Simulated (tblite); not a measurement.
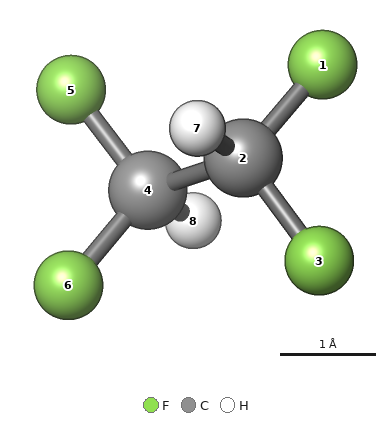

*The structure as given in the input (ball-and-stick view, seen at a tilt; atoms are numbered from 1 in the order of the input).*

**Geometry relaxation of C2H2F4**

The run: geometry relaxation of C2H2F4. Method and program: GFN2-xTB geometry optimisation, gas phase (tblite 0.8.0).

**Input**
```
{"job": {"xc": "GFN2-xTB", "basis": "xTB", "kind": "relax"}, "charge": 0, "multiplicity": 1}
F      1.098300     0.788200    -1.153900
C      0.745800     0.099900    -0.044400
F      1.384800    -1.111800    -0.136100
C     -0.752400    -0.088200     0.022500
F     -1.377700     1.106100     0.143300
F     -1.095700    -0.792100     1.146900
H      1.140400     0.624300     0.837300
H     -1.134500    -0.616900    -0.840300
```

The first line tells a small driver script what to run in tblite; the rest is the geometry in Å.

Hardware: 1 CPU thread, shared host.

Launch command:
```bash
OMP_NUM_THREADS=1 python <driver script> task.json out
```

**What the program printed**
```
step      E/eV     max force
  0    -659.04639    1.263
  1    -659.08417    0.221
  2    -659.08719    0.173
  3    -659.09029    0.159
  4    -659.09152    0.100
  5    -659.09191    0.042
  6    -659.09207    0.035
  7    -659.09207    0.035
  8    -659.09214    0.023
  9    -659.09221    0.017
 10    -659.09223    0.009
 11    -659.09223    0.006
 12    -659.09223    0.004
 13    -659.09224    0.005
 14    -659.09224    0.002
```

**Trajectory as extended XYZ (Å, eV, eV/Å), 12 frames, from step=0 to step=14**
```
8
Properties=species:S:1:pos:R:3:forces:R:3 step=0 energy=-659.04639
F     1.0983    0.7882   -1.1539   -0.2350  -0.1400   0.2210
C     0.7458    0.0999   -0.0444    1.2250  -0.2970  -0.0770
F     1.3848   -1.1118   -0.1361   -0.5300   0.6220   0.0600
C    -0.7524   -0.0882    0.0225   -0.7940  -0.0530   0.8990
F    -1.3777    1.1061    0.1433    0.2580  -0.2120  -0.1360
F    -1.0957   -0.7921    1.1469    0.3330   0.2870  -0.5470
H     1.1404    0.6243    0.8373    0.0290   0.0330   0.0440
H    -1.1345   -0.6169   -0.8403   -0.2870  -0.2400  -0.4640
8
Properties=species:S:1:pos:R:3:forces:R:3 step=1 energy=-659.08417
F     1.0950    0.7862   -1.1508   -0.1120  -0.0080  -0.0060
C     0.7633    0.0956   -0.0455    0.1380   0.0010   0.1730
F     1.3772   -1.1029   -0.1352   -0.1740   0.0850   0.0080
C    -0.7638   -0.0890    0.0354   -0.0200  -0.1730  -0.0880
F    -1.3740    1.1030    0.1414    0.0770   0.0720  -0.0510
F    -1.0909   -0.7880    1.1391    0.1220  -0.0040  -0.0060
H     1.1408    0.6248    0.8379    0.1210   0.0710   0.0930
H    -1.1386   -0.6203   -0.8469   -0.1530  -0.0430  -0.1230
8
Properties=species:S:1:pos:R:3:forces:R:3 step=2 energy=-659.08719
F     1.0930    0.7860   -1.1507   -0.0900  -0.0030   0.0120
C     0.7663    0.0954   -0.0428   -0.0430   0.0560   0.0900
F     1.3741   -1.1011   -0.1351   -0.0820  -0.0220   0.0110
C    -0.7646   -0.0917    0.0346    0.0460  -0.0490  -0.0920
F    -1.3726    1.1040    0.1405    0.0870   0.0080  -0.0550
F    -1.0888   -0.7879    1.1386    0.0860  -0.0340   0.0230
H     1.1428    0.6259    0.8394    0.1200   0.0740   0.1000
H    -1.1412   -0.6212   -0.8492   -0.1250  -0.0300  -0.0890
8
Properties=species:S:1:pos:R:3:forces:R:3 step=3 energy=-659.09029
F     1.0890    0.7856   -1.1501   -0.0530   0.0100   0.0340
C     0.7681    0.0967   -0.0386   -0.1440   0.0680   0.0000
F     1.3693   -1.1001   -0.1346    0.0020  -0.0820   0.0240
C    -0.7645   -0.0950    0.0323    0.0560   0.0450  -0.0610
F    -1.3690    1.1047    0.1382    0.0720  -0.0460  -0.0540
F    -1.0846   -0.7886    1.1385    0.0450  -0.0420   0.0110
H     1.1475    0.6288    0.8433    0.0780   0.0410   0.0510
H    -1.1467   -0.6228   -0.8536   -0.0560   0.0050  -0.0060
8
Properties=species:S:1:pos:R:3:forces:R:3 step=5 energy=-659.09191
F     1.0843    0.7860   -1.1483   -0.0180   0.0260   0.0210
C     0.7657    0.0990   -0.0357   -0.0220  -0.0080  -0.0130
F     1.3656   -1.1013   -0.1330    0.0020  -0.0120   0.0320
C    -0.7633   -0.0961    0.0293    0.0090   0.0150   0.0060
F    -1.3642    1.1038    0.1345    0.0100  -0.0040  -0.0320
F    -1.0800   -0.7903    1.1380    0.0150  -0.0210  -0.0210
H     1.1531    0.6317    0.8468    0.0030  -0.0160  -0.0310
H    -1.1521   -0.6234   -0.8562    0.0020   0.0190   0.0370
8
Properties=species:S:1:pos:R:3:forces:R:3 step=6 energy=-659.09207
F     1.0834    0.7867   -1.1476   -0.0120   0.0230   0.0090
C     0.7648    0.0991   -0.0357    0.0180  -0.0180  -0.0020
F     1.3653   -1.1018   -0.1321   -0.0070   0.0050   0.0250
C    -0.7630   -0.0959    0.0290   -0.0020  -0.0030   0.0130
F    -1.3634    1.1036    0.1334   -0.0040   0.0160  -0.0200
F    -1.0792   -0.7910    1.1374    0.0090  -0.0150  -0.0150
H     1.1537    0.6316    0.8465   -0.0060  -0.0180  -0.0300
H    -1.1527   -0.6230   -0.8555    0.0030   0.0100   0.0220
8
Properties=species:S:1:pos:R:3:forces:R:3 step=7 energy=-659.09207
F     1.0834    0.7867   -1.1476   -0.0120   0.0230   0.0090
C     0.7648    0.0991   -0.0357    0.0180  -0.0180  -0.0020
F     1.3653   -1.1018   -0.1321   -0.0070   0.0050   0.0250
C    -0.7630   -0.0959    0.0290   -0.0020  -0.0030   0.0130
F    -1.3634    1.1036    0.1334   -0.0040   0.0160  -0.0200
F    -1.0792   -0.7910    1.1374    0.0090  -0.0150  -0.0150
H     1.1537    0.6316    0.8465   -0.0060  -0.0180  -0.0300
H    -1.1527   -0.6230   -0.8555    0.0030   0.0100   0.0220
8
Properties=species:S:1:pos:R:3:forces:R:3 step=8 energy=-659.09214
F     1.0832    0.7870   -1.1475   -0.0100   0.0190   0.0070
C     0.7651    0.0989   -0.0357    0.0000  -0.0070  -0.0060
F     1.3652   -1.1017   -0.1317    0.0000  -0.0060   0.0200
C    -0.7630   -0.0959    0.0292    0.0040   0.0050   0.0070
F    -1.3635    1.1038    0.1331    0.0000   0.0090  -0.0170
F    -1.0790   -0.7912    1.1372    0.0060  -0.0150  -0.0070
H     1.1536    0.6314    0.8461   -0.0010  -0.0120  -0.0190
H    -1.1526   -0.6228   -0.8552    0.0010   0.0070   0.0160
8
Properties=species:S:1:pos:R:3:forces:R:3 step=10 energy=-659.09223
F     1.0825    0.7883   -1.1470   -0.0050   0.0030   0.0010
C     0.7651    0.0984   -0.0361   -0.0080   0.0040  -0.0010
F     1.3652   -1.1021   -0.1304    0.0010  -0.0060   0.0030
C    -0.7628   -0.0956    0.0296    0.0010   0.0020  -0.0040
F    -1.3634    1.1044    0.1319    0.0050  -0.0010  -0.0040
F    -1.0786   -0.7922    1.1367    0.0020  -0.0030   0.0020
H     1.1536    0.6306    0.8448    0.0070   0.0020   0.0050
H    -1.1526   -0.6224   -0.8541   -0.0040  -0.0010  -0.0020
8
Properties=species:S:1:pos:R:3:forces:R:3 step=11 energy=-659.09223
F     1.0823    0.7885   -1.1470   -0.0040   0.0010   0.0000
C     0.7650    0.0984   -0.0361    0.0000   0.0010   0.0020
F     1.3652   -1.1023   -0.1302   -0.0020   0.0010   0.0010
C    -0.7628   -0.0955    0.0296   -0.0010  -0.0020  -0.0020
F    -1.3633    1.1044    0.1317    0.0040   0.0000  -0.0020
F    -1.0785   -0.7924    1.1367    0.0020   0.0000   0.0000
H     1.1538    0.6306    0.8448    0.0050   0.0010   0.0030
H    -1.1527   -0.6223   -0.8541   -0.0040  -0.0020  -0.0030
8
Properties=species:S:1:pos:R:3:forces:R:3 step=12 energy=-659.09223
F     1.0822    0.7886   -1.1469   -0.0030   0.0000   0.0010
C     0.7649    0.0984   -0.0361    0.0030   0.0000   0.0030
F     1.3652   -1.1023   -0.1301   -0.0030   0.0030   0.0000
C    -0.7628   -0.0955    0.0296   -0.0010  -0.0030  -0.0010
F    -1.3632    1.1045    0.1316    0.0020   0.0010  -0.0010
F    -1.0784   -0.7924    1.1366    0.0010   0.0010  -0.0010
H     1.1539    0.6306    0.8449    0.0030   0.0000   0.0010
H    -1.1528   -0.6224   -0.8541   -0.0030  -0.0020  -0.0020
8
Properties=species:S:1:pos:R:3:forces:R:3 step=14 energy=-659.09224
F     1.0818    0.7887   -1.1468   -0.0010   0.0000   0.0010
C     0.7649    0.0985   -0.0359    0.0020  -0.0010   0.0010
F     1.3651   -1.1023   -0.1300    0.0000   0.0020  -0.0010
C    -0.7628   -0.0957    0.0294    0.0000  -0.0010   0.0000
F    -1.3629    1.1045    0.1313    0.0000   0.0000   0.0000
F    -1.0783   -0.7924    1.1366   -0.0010   0.0010   0.0000
H     1.1543    0.6306    0.8450    0.0000  -0.0010  -0.0010
H    -1.1530   -0.6225   -0.8542    0.0000   0.0000   0.0000
```

**Key numbers**

```json
{"quantity": "outcome", "value": "converged"}
{"quantity": "total energy", "value": "−659.0922 eV"}
{"quantity": "peak memory", "value": "0.18 GiB"}
```

Time and hardware: the GFN2-xTB geometry optimisation behind this (8 atoms in its input) needed 0.04 s of wall time on one thread of Arm Neoverse V2. The machine was shared, so the time is rough.
